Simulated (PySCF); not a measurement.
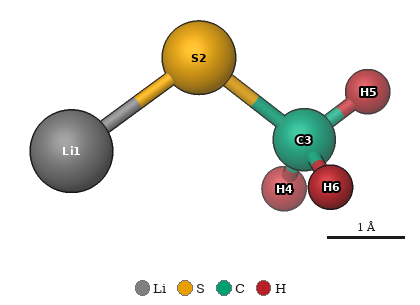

**Figure 1.** The structure as given in the input (ball-and-stick view, seen at a tilt; atoms are numbered from 1 in the order of the input). Sticks mark near contacts.

Run report: CH₃LiS, excited-state calculation

- system: CH₃LiS
- method: CIS/cc-pV(D+d)Z, RHF (PySCF 2.14.0)

The geometry comes from this level: PBE0-D4/def2-TZVP.

## Input (input.py)
```python
from pyscf import gto, scf, tdscf

molecule = gto.Mole()
molecule.atom = [
    ('Li', (-0.494400, -2.350700, 1.017300)),
    ('S', (-1.086700, -0.738300, -0.248500)),
    ('C', (0.207600, 0.544000, -0.201600)),
    ('H', (1.180800, 0.155200, -0.507000)),
    ('H', (-0.067000, 1.338000, -0.897700)),
    ('H', (0.301800, 0.987700, 0.791300)),
]
molecule.max_memory = 1860
molecule.charge = 0
molecule.basis = 'cc-pv(d+d)z'
molecule.verbose = 4
molecule.build()

hf = scf.RHF(molecule)
hf.conv_tol = 1e-10
hf.kernel()
if not hf.converged:
    hf = hf.newton().run(hf.mo_coeff, hf.mo_occ)

etot = hf.e_tot
print('E(%s) = %.9f' % ('CIS', etot))

td = hf.TDA()
td.nstates = 3
td.kernel()
td.analyze()
roots = td.e * 27.211386
osc = td.oscillator_strength()
print('state   eV      nm      f')
for i, (w, f) in enumerate(zip(roots, osc), 1):
    print('%3d %9.4f %8.1f %9.5f' % (i, w, 1239.842 / w, f))
```

Run as:
```bash
OMP_NUM_THREADS=1 python input.py
```

## Log
```
PySCF version 2.14.0

[INPUT] num. atoms = 6
[INPUT] num. electrons = 28
[INPUT] charge = 0
[INPUT] spin (= nelec alpha-beta = 2S) = 0
[INPUT] symmetry False subgroup None
[INPUT] Mole.unit = angstrom
[INPUT] Symbol           X                Y                Z      unit          X                Y                Z       unit  Magmom
[INPUT]  1 Li    -0.494400000000  -2.350700000000   1.017300000000 AA   -0.934280595985  -4.442179201015   1.922418386520 Bohr   0.0
[INPUT]  2 S     -1.086700000000  -0.738300000000  -0.248500000000 AA   -2.053565379565  -1.395184797766  -0.469596941954 Bohr   0.0
[INPUT]  3 C      0.207600000000   0.544000000000  -0.201600000000 AA    0.392307143460   1.028011011763  -0.380968786712 Bohr   0.0
[INPUT]  4 H      1.180800000000   0.155200000000  -0.507000000000 AA    2.231388607886   0.293285494532  -0.958091145154 Bohr   0.0
[INPUT]  5 H     -0.067000000000   1.338000000000  -0.897700000000 AA   -0.126611650346   2.528453554668  -1.696407142022 Bohr   0.0
[INPUT]  6 H      0.301800000000   0.987700000000   0.791300000000 AA    0.570319344394   1.866482493233   1.495340282368 Bohr   0.0

nuclear repulsion = 64.1131714688151
number of shells = 15
number of NR pGTOs = 119
number of NR cGTOs = 66
basis = cc-pv(d+d)z
ecp = {}

******** <class 'pyscf.scf.hf.RHF'> ********
method = RHF
initial guess = minao
damping factor = 0
level_shift factor = 0
DIIS = <class 'pyscf.scf.diis.CDIIS'>
diis_start_cycle = 1
diis_space = 8
diis_damp = 0
SCF conv_tol = 1e-10
SCF conv_tol_grad = None
SCF max_cycles = 50
direct_scf = True
direct_scf_tol = 1e-13
Set gradient conv threshold to 1e-05
Initial guess from minao.
init E= -444.612608144767
  HOMO = -0.28876432963387  LUMO = -0.042877104470409  gap/eV = 6.69093
cycle= 1 E= -444.579569589685  delta_E= 0.033  |g|= 0.342  |ddm|= 3.53
  HOMO = -0.230170605107059  LUMO = -0.00781172008462949  gap/eV = 6.05069
cycle= 2 E= -444.616942590707  delta_E= -0.0374  |g|= 0.162  |ddm|= 1.31
  HOMO = -0.279640398425733  LUMO = -0.0060625021330809  gap/eV = 7.44443
cycle= 3 E= -444.624185153755  delta_E= -0.00724  |g|= 0.0276  |ddm|= 0.355
  HOMO = -0.283387614932343  LUMO = -0.00490674108240885  gap/eV = 7.57785
cycle= 4 E= -444.624722676367  delta_E= -0.000538  |g|= 0.00948  |ddm|= 0.11
  HOMO = -0.280908359702897  LUMO = -0.00497713107066833  gap/eV = 7.50847
cycle= 5 E= -444.62478177874  delta_E= -5.91e-05  |g|= 0.0033  |ddm|= 0.0318
  HOMO = -0.281094289010344  LUMO = -0.00499846820007388  gap/eV = 7.51295
cycle= 6 E= -444.62479583994  delta_E= -1.41e-05  |g|= 0.000975  |ddm|= 0.019
  HOMO = -0.281118996334449  LUMO = -0.00507507637137472  gap/eV = 7.51154
cycle= 7 E= -444.624797263211  delta_E= -1.42e-06  |g|= 0.000257  |ddm|= 0.00681
  HOMO = -0.281104780370992  LUMO = -0.0050866228514721  gap/eV = 7.51084
cycle= 8 E= -444.624797360102  delta_E= -9.69e-08  |g|= 6.65e-05  |ddm|= 0.00195
  HOMO = -0.281094429806788  LUMO = -0.00508910659560335  gap/eV = 7.51049
cycle= 9 E= -444.6247973664  delta_E= -6.3e-09  |g|= 1.48e-05  |ddm|= 0.000477
  HOMO = -0.281091955368665  LUMO = -0.00508970476224047  gap/eV = 7.51040
cycle= 10 E= -444.624797366757  delta_E= -3.57e-10  |g|= 3.53e-06  |ddm|= 0.00012
  HOMO = -0.281091861095679  LUMO = -0.00508978223167666  gap/eV = 7.51040
cycle= 11 E= -444.624797366771  delta_E= -1.48e-11  |g|= 9.98e-07  |ddm|= 2.24e-05
  HOMO = -0.281091694280239  LUMO = -0.005089727674779  gap/eV = 7.51040
```

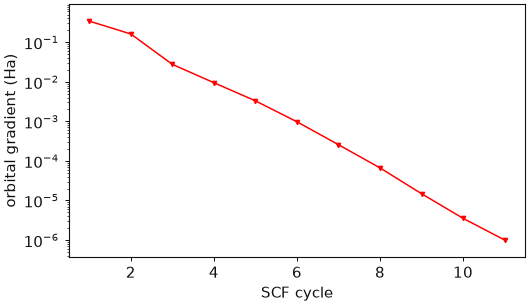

**Figure 2.** Convergence of the self-consistent field: orbital gradient against the SCF cycle. The residual falls at every step.

```
Extra cycle  E= -444.624797366771  delta_E=    0  |g|= 4.65e-07  |ddm|= 3.68e-06
converged SCF energy = -444.624797366771
E(CIS) = -444.624797367

******** <class 'pyscf.tdscf.rhf.TDA'> for <class 'pyscf.scf.hf.RHF'> ********
nstates = 3 singlet
deg_eia_thresh = 1.000e-03
wfnsym = None
conv_tol = 1e-05
eigh lindep = 1e-12
eigh level_shift = 0
eigh max_cycle = 100

Excitation energies (eV)
[3.57029243 4.16737174 4.53581606]

** Singlet excitation energies and oscillator strengths **
      14 -> 15       -0.66891
      14 -> 18       -0.20364
      13 -> 15        0.66110
      13 -> 18        0.20769
      14 -> 16        0.62691
      14 -> 20        0.26830
      14 -> 22       -0.13109

** Transition electric dipole moments (AU) **
state          X           Y           Z        Dip. S.      Osc.
  1         0.2670     -0.2553     -0.4578      0.3460      0.0303
  2         0.2357     -0.4051      0.3728      0.3586      0.0366
  3         0.0142     -0.0089     -0.0086      0.0004      0.0000

** Transition velocity dipole moments (imaginary part, AU) **
state          X           Y           Z        Dip. S.      Osc.
  1         0.0292     -0.0278     -0.0501      0.0041      0.0210
  2         0.0260     -0.0699      0.0558      0.0087      0.0378
  3         0.0216     -0.0202     -0.0341      0.0020      0.0081

** Transition magnetic dipole moments (imaginary part, AU) **
state          X           Y           Z
  1        -0.0211      0.1213     -0.0852
  2         0.0971     -0.0977     -0.1751
  3         0.3003     -0.2342      0.3134
state   eV      nm      f
  1    3.5703    347.3   0.03026
  2    4.1674    297.5   0.03661
  3    4.5358    273.3   0.00004
```

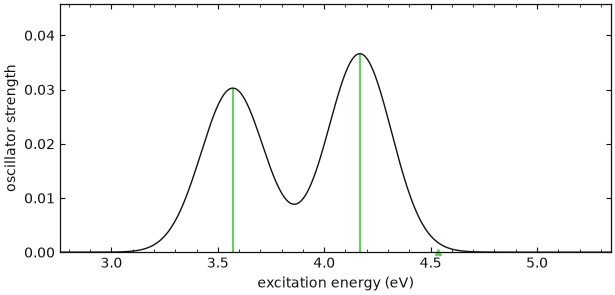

**Figure 3.** Computed excitations as sticks (degenerate states added up, dark ones marked on the axis), with a Gaussian envelope of 0.35 eV full width at half maximum, scaled to the tallest. Of the 3 states the lowest lies at 3.57 eV (f = 0.030); the strongest line is at 4.17 eV, or 298 nm (f = 0.037).

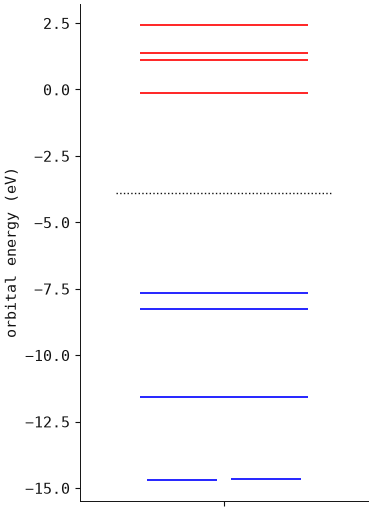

**Figure 4.** Orbital energies near the frontier (SCF reference); the dotted line parts filled from empty levels, and levels within 0.02 eV of each other stand side by side. Highest filled −7.65 eV, lowest empty −0.14 eV, 7.51 eV apart.

## Summary

| quantity | value |
| --- | --- |
| outcome | converged |
| total energy | −444.624797 hartree |
| basis functions | 66 |
| HOMO of the SCF reference | −7.65 eV |
| LUMO of the SCF reference | −0.14 eV |
| lowest excitation | 3.57 eV |
| hardware | 1 thread of Arm Neoverse V1, 24 GiB of memory available, shared host |
| wall time | 3.6 s |
| peak memory | 0.14 GiB |
